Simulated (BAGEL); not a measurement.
# ROHF/6-31G(d) (density fitting with qzvpp-jkfit, spherical functions) run of C2HBBr (SMILES [C]#CBBr)

What is the vertical doublet–quartet gap of C2HBBr at ROHF/6-31G* (density fitting with qzvpp-jkfit, spherical functions)? 

Program for the calculation: BAGEL 1.2.2.

3 further runs of the same task are left out: 3 that didn't finish.

### Step 1. The structure to begin with

The species is C2HBBr (5 atoms), meant as a doublet with charge 0. As SMILES, `[C]#CBBr`. The coordinates come from a GFN2-xTB relaxation.

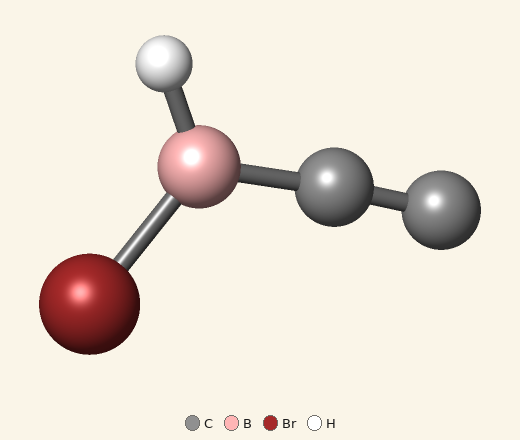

Viewed from a chosen angle; carbon grey, boron pink, bromine red, hydrogen white.

### Step 2. The energy at ROHF/6-31G(d) (density fitting with qzvpp-jkfit, spherical functions)

File calc.json:

```json
{ "bagel": [

{
  "title": "molecule",
  "basis": "6-31gs.json",
  "df_basis": "qzvpp-jkfit",
  "angstrom": true,
  "geometry": [
    { "atom": "C", "xyz": [       0.659260,      -1.498860,       1.417830 ] },
    { "atom": "C", "xyz": [       0.389300,      -0.624030,       0.632740 ] },
    { "atom": "B", "xyz": [      -0.029720,       0.431600,      -0.350490 ] },
    { "atom": "Br", "xyz": [      -1.768280,       0.459670,      -1.000140 ] },
    { "atom": "H", "xyz": [       0.749440,       1.231620,      -0.699940 ] }
  ]
},

{ "title": "rohf", "nopen": 1 },

{ "title": "print", "file": "orbitals.molden", "orbitals": true }

]}
```

The basis set 6-31G* is read from a file made from the Basis Set Exchange's data (not shown).

The run is started by

```sh
BAGEL_NUM_THREADS=1 BAGEL calc.json > calc.out
```

The program printed:

```text
* using 1 threads per process

  ===============================================================
  ===============================================================

  *** Geometry ***

  { "atom" : "C", "xyz" : [      1.245821,     -2.832435,      2.679310 ] },
  { "atom" : "C", "xyz" : [      0.735670,     -1.179246,      1.195705 ] },
  { "atom" : "B", "xyz" : [     -0.056163,      0.815606,     -0.662330 ] },
  { "atom" : "Br", "xyz" : [     -3.341565,      0.868650,     -1.889991 ] },
  { "atom" : "H", "xyz" : [      1.416236,      2.327424,     -1.322695 ] },

  Number of auxiliary basis functions:      509

  Since a DF basis is specified, we compute 2- and 3-index integrals:
    o Being stored without compression. Storage requirement is 0.024 GB

  Number of basis functions:       76
  Number of electrons      :       53

    * METHOD: MOLECULE                             0.20

  *** Open-shell HF ***

  === Nuclear Repulsion ===
   159.9423297620

      * DIIS with orbital gradients will be used.

  === ROHF iteration (6-31gs.json) ===
      0      -2672.84950732          0.02046156           0.11
      1      -2672.93427776          0.01053625           0.11
      2      -2672.96177514          0.00499028           0.11
      3      -2672.96933197          0.00268059           0.11
      4      -2672.97285836          0.00084705           0.11
      5      -2672.97338972          0.00045557           0.15
      6      -2672.97351096          0.00030863           0.11
      7      -2672.97358075          0.00024473           0.11
      8      -2672.97365804          0.00022052           0.11
      9      -2672.97383411          0.00015633           0.11
     10      -2672.97393941          0.00011897           0.10
     11      -2672.97397082          0.00007534           0.14
     12      -2672.97397842          0.00003266           0.15
     13      -2672.97398025          0.00000862           0.11
     14      -2672.97398162          0.00000358           0.11
     15      -2672.97398178          0.00000143           0.11
     16      -2672.97398179          0.00000065           0.10
     17      -2672.97398179          0.00000028           0.11
     18      -2672.97398178          0.00000018           0.15
     19      -2672.97398178          0.00000014           0.11
     20      -2672.97398177          0.00000012           0.11
     21      -2672.97398177          0.00000009           0.11
     22      -2672.97398177          0.00000006           0.11
     23      -2672.97398177          0.00000003           0.11
     24      -2672.97398178          0.00000002           0.10
     25      -2672.97398178          0.00000001           0.10
    * SCF iteration converged.

    * S^2 (ROHF) is 0.7500

    * Permanent dipole moment:
           (   -0.316003,     0.060758,    -0.161645) a.u.

    * METHOD: ROHF                                 3.13

    * METHOD: PRINT                                0.01

  ===============================================================
```

Wall time 3.6 s (1 thread of Intel Xeon 6975P-C (Granite Rapids), shared host); peak memory 0.12 GiB.

### Step 3. The quartet

File input.json:

```json
{ "bagel" : [

{
  "title" : "molecule",
  "basis" : "6-31gs.json",
  "df_basis" : "qzvpp-jkfit",
  "angstrom" : true,
  "geometry" : [
    { "atom" : "C", "xyz" : [    0.659260,   -1.498860,    1.417830 ] },
    { "atom" : "C", "xyz" : [    0.389300,   -0.624030,    0.632740 ] },
    { "atom" : "B", "xyz" : [   -0.029720,    0.431600,   -0.350490 ] },
    { "atom" : "Br", "xyz" : [   -1.768280,    0.459670,   -1.000140 ] },
    { "atom" : "H", "xyz" : [    0.749440,    1.231620,   -0.699940 ] }
  ]
},
{
  "title" : "rohf",
  "nopen" : 3
},
{
  "title" : "print",
  "file" : "orbitals.molden",
  "orbitals" : true
}

]}
```

The basis set 6-31G* is read from a file made from the Basis Set Exchange's data (not shown).

The run is started by

```sh
BAGEL_NUM_THREADS=1 BAGEL input.json > input.out
```

The program printed:

```text
* using 1 threads per process

  ===============================================================
  ===============================================================

  *** Geometry ***

  { "atom" : "C", "xyz" : [      1.245821,     -2.832435,      2.679310 ] },
  { "atom" : "C", "xyz" : [      0.735670,     -1.179246,      1.195705 ] },
  { "atom" : "B", "xyz" : [     -0.056163,      0.815606,     -0.662330 ] },
  { "atom" : "Br", "xyz" : [     -3.341565,      0.868650,     -1.889991 ] },
  { "atom" : "H", "xyz" : [      1.416236,      2.327424,     -1.322695 ] },

  Number of auxiliary basis functions:      509

  Since a DF basis is specified, we compute 2- and 3-index integrals:
    o Being stored without compression. Storage requirement is 0.024 GB

  Number of basis functions:       76
  Number of electrons      :       53

    * METHOD: MOLECULE                             0.19

  *** Open-shell HF ***

  === Nuclear Repulsion ===
   159.9423297620

      * DIIS with orbital gradients will be used.

  === ROHF iteration (6-31gs.json) ===
      0      -2672.73095201          0.01602485           0.14
      1      -2672.79772794          0.00795688           0.12
      2      -2672.82685633          0.00560423           0.11
      3      -2672.84032798          0.00362011           0.11
      4      -2672.84998587          0.00213034           0.09
      5      -2672.85146809          0.00110603           0.10
      6      -2672.85256814          0.00073371           0.11
      7      -2672.85318199          0.00052572           0.11
      8      -2672.85358143          0.00032651           0.15
      9      -2672.85378027          0.00014387           0.11
     10      -2672.85404519          0.00006807           0.11
     11      -2672.85417459          0.00003464           0.11
     12      -2672.85422261          0.00001422           0.10
     13      -2672.85423269          0.00000716           0.11
     14      -2672.85423862          0.00000289           0.11
     15      -2672.85424134          0.00000156           0.10
     16      -2672.85424091          0.00000060           0.14
     17      -2672.85424100          0.00000030           0.11
     18      -2672.85424078          0.00000020           0.11
     19      -2672.85424077          0.00000017           0.11
     20      -2672.85424073          0.00000016           0.09
     21      -2672.85424073          0.00000016           0.10
     22      -2672.85424073          0.00000016           0.11
     23      -2672.85424073          0.00000016           0.10
     24      -2672.85424073          0.00000015           0.12
     25      -2672.85424074          0.00000017           0.11
     26      -2672.85424074          0.00000012           0.11
     27      -2672.85424073          0.00000013           0.10
     28      -2672.85424073          0.00000011           0.09
     29      -2672.85424073          0.00000003           0.10
     30      -2672.85424073          0.00000002           0.11
     31      -2672.85424073          0.00000001           0.10
     32      -2672.85424073          0.00000001           0.10
    * SCF iteration converged.

    * S^2 (ROHF) is 3.7500

    * Permanent dipole moment:
           (   -0.727744,     0.666722,    -0.787305) a.u.

    * METHOD: ROHF                                 3.77

    * METHOD: PRINT                                0.01

  ===============================================================
```

It took 4.2 s on 1 thread of Intel Xeon 6975P-C (Granite Rapids), shared host; peak memory 0.12 GiB.

### Step 4. Results

Level: ROHF/6-31G* (density fitting with qzvpp-jkfit, spherical functions).

| quantity | value |
| --- | --- |
| doublet: total energy | -2672.97398 Eh |
| doublet: dipole moment | 0.92 D |
| doublet: ⟨S²⟩ | 0.750 |
| quartet: total energy | -2672.85424 Eh |
| quartet: dipole moment | 3.21 D |
| quartet: ⟨S²⟩ | 3.750 |
| vertical energy of the quartet above the doublet | 3.258 eV |

At this shape the quartet lies 3.26 eV (314 kJ/mol) above the doublet.
